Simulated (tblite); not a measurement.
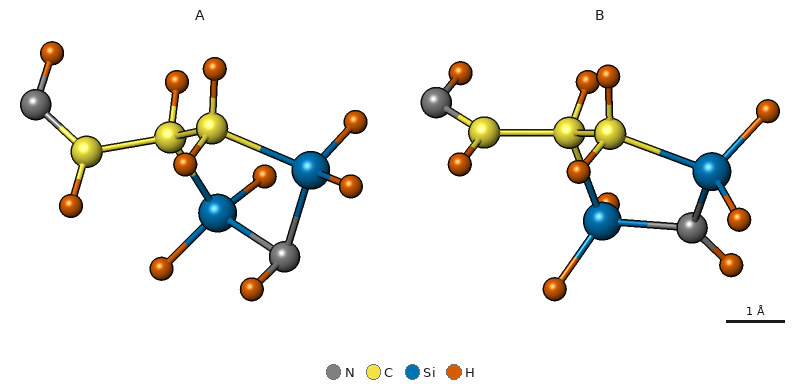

Two geometries of C3H10N2Si2, drawn at one scale. One is the start of a relaxation, the other its converged end. A ball-and-stick model, seen from a free direction.

These are results of tblite, GFN2-xTB geometry optimisation, gas phase, not measurements. 

**Which geometry has the lower energy?**

Structure B is the relaxed one. Over 124 geometry steps the energy falls by 94.2 kJ/mol. The atom that moves furthest after the best rigid fit is an H atom (1.96 Å). By element the largest moves are H 1.96 Å, N 0.60 Å, C 0.34 Å, Si 0.32 Å. Near-neighbour distances that change, for instance: N–Si 1.806 → 1.728 Å, C–Si 1.858 → 1.922 Å, C–C 1.481 → 1.532 Å, H–N 1.046 → 1.004 Å. Bond angles that change, for instance: Si–N–Si 97.6° → 118.9°, Si–N–H 105.5° → 120.7°, Si–N–H 106.7° → 120.3°. Among other motions, torsion angles change about C–C by about 30°.

Run time: the GFN2-xTB geometry optimisation behind this (17 atoms in its input) took 0.76 s on one thread of Arm Neoverse V2, with a peak memory of 0.18 GiB. The host was shared, so the time is rough.
